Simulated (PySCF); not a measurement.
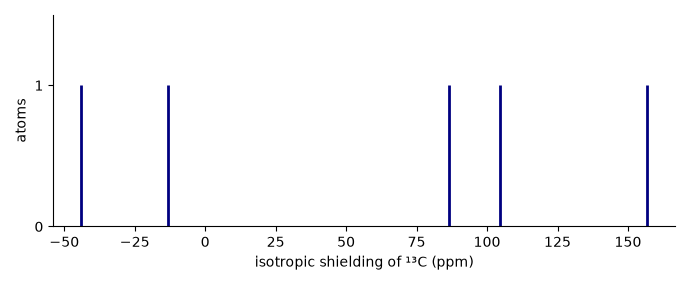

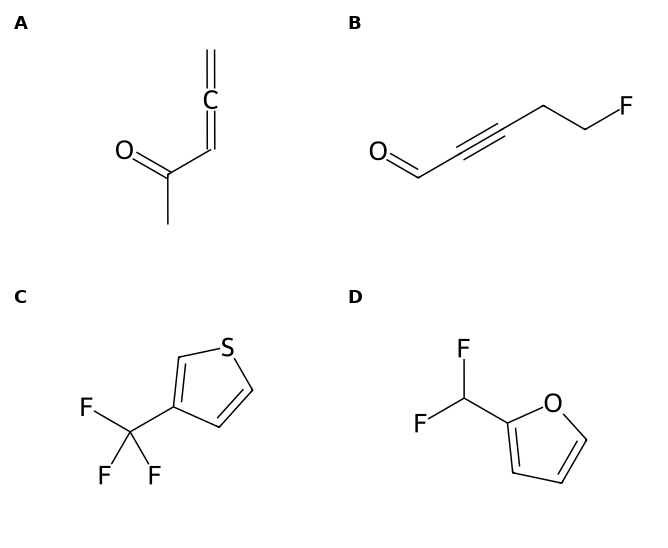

The sticks are computed shieldings of one of the molecules, for one fixed geometry (GFN2-xTB) with near-equal lines merged to their mean. Low shielding means a high chemical shift. Method: GIAO PBE0/pcSseg-1 NMR shielding, non-relativistic, gas phase (PySCF 2.14.0).

Match the spectrum to a structure.

A, `C=C=CC(C)=O`. Its 5 C atoms give lines at −43.9, −13.3, 86.6, 104.7, 156.7 ppm.

Time and hardware: 4 timed runs behind this (PBE0/pcSseg-1 NMR shielding; inputs of 12 atoms) took 10 to 23 s of wall time each, on one thread (processor not recorded).
